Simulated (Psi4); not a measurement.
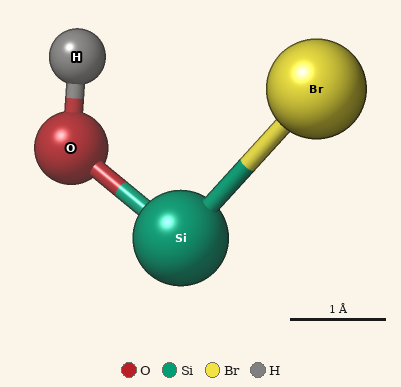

*The input geometry (ball-and-stick view, seen at a tilt).*

# Single-point calculation of SiHBrO

- system: SiHBrO, SMILES O[Si]Br
- method: PBE0/def2-SVP, RKS (Psi4 1.11)

The geometry comes from this level: PBE0-D4/def2-TZVP.

## The input (job.dat)
```
memory 1.6 GB

molecule geom {
  O     -0.885200     0.465100    -0.454500
  Si    -0.590500    -0.799600     0.539800
  Br     1.692600    -0.725200     0.691600
  H     -0.161400     0.999400    -0.797200
  symmetry c1
}

set basis def2-SVP
set scf_type df
set guess huckel

energy_value = energy('pbe0')
print_variables()
```

Run on 1 thread of Intel Xeon (Sapphire Rapids), 64 GiB of memory available, shared host.

Launched with:
```bash
psi4 -i job.dat -o job.out -n 1
```

## Log
```
Psi4 1.11 release

   => Loading Basis Set <=

    Name: DEF2-SVP
    Role: ORBITAL
    Keyword: BASIS

         ---------------------------------------------------------
                                   SCF
                              RKS Reference
                        1 Threads,   1525 MiB Core
         ---------------------------------------------------------

  ==> Geometry <==

    Molecular point group: c1
    Full point group: C1

    Geometry (in Angstrom), charge = 0, multiplicity = 1:

       Center              X                  Y                   Z               Mass
    ------------   -----------------  -----------------  -----------------  -----------------
         O           -1.714393680139     1.039406861961    -0.951753696867    15.994914619570
         SI          -1.419693680139    -0.225293138039     0.042546303133    27.976926534650
         BR           0.863406319861    -0.150893138039     0.194346303133    78.918337600000
         H           -0.990593680139     1.573706861961    -1.294453696867     1.007825032230

  Running in c1 symmetry.

  Rotational constants: A =      0.69244  B =      0.09310  C =      0.08206 [cm^-1]
  Rotational constants: A =  20758.75868  B =   2790.96600  C =   2460.19818 [MHz]
  Nuclear repulsion =  211.840014137076139

  Charge       = 0
  Multiplicity = 1
  Electrons    = 58
  Nalpha       = 29
  Nbeta        = 29

  ==> Algorithm <==

  SCF Algorithm Type is DF.
  DIIS enabled.
  MOM disabled.
  Fractional occupation disabled.
  Guess Type is HUCKEL.
  Energy threshold   = 1.00e-06
  Density threshold  = 1.00e-06
  Integral threshold = 1.00e-12

  ==> Primary Basis <==

  Basis Set: DEF2-SVP
    Blend: DEF2-SVP
    Number of shells: 29
    Number of basis functions: 69
    Number of Cartesian functions: 74
    Spherical Harmonics?: true
    Max angular momentum: 2

  ==> DFT Potential <==

   => LibXC <=

    Version 7.1.2

   => Composite Functional: PBE0 <=

    PBE0 Hyb-GGA Exchange-Correlation Functional

    Deriv               =              1
    GGA                 =           TRUE
    Meta                =          FALSE

    Exchange Hybrid     =           TRUE
    MP2 Hybrid          =          FALSE

   => Exchange Functionals <=

    0.7500   Perdew, Burke & Ernzerhof

   => Exact (HF) Exchange <=

    0.2500               HF

   => Correlation Functionals <=

    1.0000   Perdew, Burke & Ernzerhof

   => LibXC Density Thresholds  <==

    XC_HYB_GGA_XC_PBEH:  1.00E-15

   => Molecular Quadrature <=

    Radial Scheme          =       TREUTLER
    Pruning Scheme         =           NONE
    Nuclear Scheme         =       TREUTLER

    Blocking Scheme        =         OCTREE
    BS radius alpha        =              1
    Pruning alpha          =              1
    Radial Points          =             75
    Spherical Points       =            302
    Total Points           =          85422
    Total Blocks           =            704
    Max Points             =            256
    Max Functions          =             67
    Weights Tolerance      =       1.00E-15

   => Loading Basis Set <=

    Name: (DEF2-SVP AUX)
    Role: JKFIT
    Keyword: DF_BASIS_SCF

  ==> Integral Setup <==

  DFHelper Memory: AOs need 0.020 GiB; user supplied 0.995 GiB.
  SCF_SUBTYPE=INCORE selected. In-core MEM_DF algorithm will be used.
  Using in-core AOs.

  ==> MemDFJK: Density-Fitted J/K Matrices <==

    J tasked:                   Yes
    K tasked:                   Yes
    wK tasked:                   No
    Memory [MiB]:              1018
    Algorithm:                 Core
    Schwarz Cutoff:           1E-12
    Mask sparsity (%):       3.3186
    Fitting Condition:        1E-10

   => Auxiliary Basis Set <=

  Basis Set: (DEF2-SVP AUX)
    Blend: DEF2-UNIVERSAL-JKFIT
    Number of shells: 129
    Number of basis functions: 489
    Number of Cartesian functions: 639
    Spherical Harmonics?: true
    Max angular momentum: 5

  Cached 100.0% of DFT collocation blocks in 0.123 [GiB].

  Minimum eigenvalue in the overlap matrix is 2.1782613754E-02.
  Reciprocal condition number of the overlap matrix is 5.5023756115E-03.
    Using symmetric orthogonalization.

  ==> Pre-Iterations <==

   -------------------------------------------------------
    Irrep   Nso     Nmo     Nalpha   Nbeta   Ndocc  Nsocc
   -------------------------------------------------------
     A         69      69      29      29      29       0
   -------------------------------------------------------
    Total      69      69      29      29      29       0
   -------------------------------------------------------

  ==> Iterations <==

                           Total Energy        Delta E     RMS |[F,P]|

   @DF-RKS iter   1: -2938.12165697098044   -2.93812e+03   2.31435e-02 DIIS/ADIIS
   @DF-RKS iter   2: -2938.44173749738093   -3.20081e-01   7.53662e-03 DIIS/ADIIS
   @DF-RKS iter   3: -2938.51016691222139   -6.84294e-02   4.43290e-03 DIIS/ADIIS
   @DF-RKS iter   4: -2938.56692021236677   -5.67533e-02   1.52321e-03 DIIS/ADIIS
   @DF-RKS iter   5: -2938.57060925806809   -3.68905e-03   3.59160e-04 DIIS/ADIIS
   @DF-RKS iter   6: -2938.57081551819783   -2.06260e-04   1.46336e-04 DIIS/ADIIS
   @DF-RKS iter   7: -2938.57085990035648   -4.43822e-05   2.29303e-05 DIIS
   @DF-RKS iter   8: -2938.57086111364060   -1.21328e-06   2.66295e-06 DIIS
   @DF-RKS iter   9: -2938.57086113864034   -2.49997e-08   6.12532e-07 DIIS
  Energy and wave function converged.

  ==> Post-Iterations <==

   Electrons on quadrature grid:
      Ntotal   =   58.0000091727 ; deviation = 9.173e-06

    Orbital Energies [Eh]
    ---------------------

    Doubly Occupied:

       1A   -483.184884     2A    -66.301021     3A    -62.619214
       4A    -56.407619     5A    -56.406476     6A    -56.406008
       7A    -19.246630     8A     -8.765129     9A     -6.575132
      10A     -6.570218    11A     -6.568680    12A     -5.388487
      13A     -3.726686    14A     -3.725159    15A     -3.720999
      16A     -2.661633    17A     -2.660426    18A     -2.659219
      19A     -2.655277    20A     -2.655189    21A     -1.049930
      22A     -0.787733    23A     -0.597160    24A     -0.465138
      25A     -0.397598    26A     -0.388516    27A     -0.317561
      28A     -0.313262    29A     -0.273236

    Virtual:

      30A     -0.075523    31A      0.008369    32A      0.047895
      33A      0.098530    34A      0.171299    35A      0.323906
      36A      0.359744    37A      0.374268    38A      0.387516
      39A      0.406156    40A      0.463760    41A      0.481072
      42A      0.534485    43A      0.552006    44A      0.556549
      45A      0.602391    46A      0.605386    47A      0.648617
      48A      0.673842    49A      0.736304    50A      0.751104
      51A      0.791020    52A      0.983109    53A      1.036602
      54A      1.063693    55A      1.144839    56A      1.250101
      57A      1.456802    58A      1.671225    59A      2.209415
      60A      2.670380    61A      2.823235    62A      2.928433
      63A      3.127383    64A      3.450714    65A      3.455724
      66A      3.489633    67A      3.500908    68A      3.662928
      69A      3.667859

    Final Occupation by Irrep:
              A
    DOCC [    29 ]
    NA   [    29 ]
    NB   [    29 ]

  @DF-RKS Final Energy: -2938.57086113864034

   => Energetics <=

    Nuclear Repulsion Energy =            211.8400141370761389
    One-Electron Energy =               -4509.9775166687632009
    Two-Electron Energy =                1450.6706929337206020
    DFT Exchange-Correlation Energy =     -91.1040515406733959
    Empirical Dispersion Energy =           0.0000000000000000
    VV10 Nonlocal Energy =                  0.0000000000000000
    Total Energy =                      -2938.5708611386403390

Computation Completed

Properties will be evaluated at   0.000000,   0.000000,   0.000000 [a0]

Properties computed using the SCF density matrix

 Multipole Moments:

 ------------------------------------------------------------------------------------
     Multipole            Electronic (a.u.)      Nuclear  (a.u.)        Total (a.u.)
 ------------------------------------------------------------------------------------

 L = 1.  Multiply by 2.5417464519 to convert [e a0] to [Debye]
 Dipole X            :          8.1265402           -8.2434265           -0.1168863
 Dipole Y            :         -2.3920646            2.7469021            0.3548375
 Dipole Z            :          2.5726043           -2.8548365           -0.2822322
 Magnitude           :                                                    0.4682169

 ------------------------------------------------------------------------------------

	total time  =          2 seconds =       0.03 minutes

  Variable Map:
  ----------------------------------------------------------------------------
  "CURRENT ENERGY"              =>   -2938.570861138640
  "CURRENT REFERENCE ENERGY"    =>   -2938.570861138640
  "DD SOLVATION ENERGY"         =>       0.000000000000
  "DFT FUNCTIONAL TOTAL ENERGY" =>   -2938.570861138640
  "DFT TOTAL ENERGY"            =>   -2938.570861138640
  "DFT VV10 ENERGY"             =>       0.000000000000
  "DFT XC ENERGY"               =>     -91.104051540673
  "GRID ELECTRONS ALPHA"        =>      29.000004586365
  "GRID ELECTRONS BETA"         =>      29.000004586365
  "GRID ELECTRONS TOTAL"        =>      58.000009172730
  "NUCLEAR REPULSION ENERGY"    =>     211.840014137076
  "ONE-ELECTRON ENERGY"         =>   -4509.977516668763
  "PCM POLARIZATION ENERGY"     =>       0.000000000000
  "PE ENERGY"                   =>       0.000000000000
  "SCF ITERATION ENERGY"        =>   -2938.570861138640
  "SCF ITERATIONS"              =>       9.000000000000
  "SCF TOTAL ENERGY"            =>   -2938.570861138640
  "TWO-ELECTRON ENERGY"         =>    1450.670692933721
  "XC GRID RADIAL POINTS"       =>      75.000000000000
  "XC GRID SPHERICAL POINTS"    =>     302.000000000000
  "XC GRID TOTAL POINTS"        =>   85422.000000000000

  Array Variable Map:
  ----------------------------------------------------------------------------
  "CURRENT DIPOLE"              =>      -0.116886335993 ... -0.282232207999 1 by 3
  "SCF DIPOLE"                  =>      -0.116886335993 ... -0.282232207999 1 by 3
  "SCF TOTAL ENERGIES"          =>   -2938.121656970980 ... -2938.570861138640 1 by 9

    Psi4 run time: 0:00:02.41
```

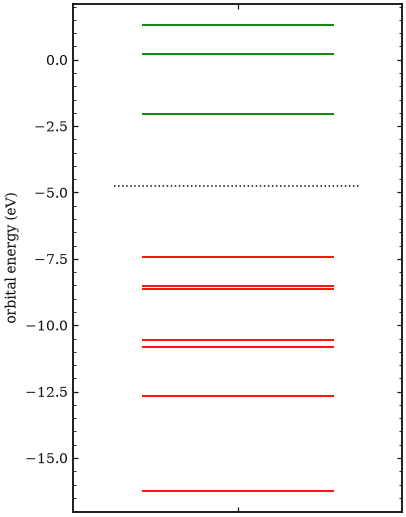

*Orbital energies near the frontier; the dotted line parts filled from empty levels, and levels within 0.02 eV of each other stand side by side.*

Highest filled −7.44 eV, lowest empty −2.06 eV, 5.38 eV apart.

## Key numbers

```json
{"quantity": "outcome", "value": "converged"}
{"quantity": "total energy", "value": "−2938.570861 hartree"}
{"quantity": "basis functions", "value": "69"}
{"quantity": "HOMO", "value": "−7.44 eV"}
{"quantity": "LUMO", "value": "−2.06 eV"}
{"quantity": "dipole moment", "value": "1.19 D"}
{"quantity": "wall time", "value": "3.6 s"}
{"quantity": "peak memory", "value": "0.36 GiB"}
```
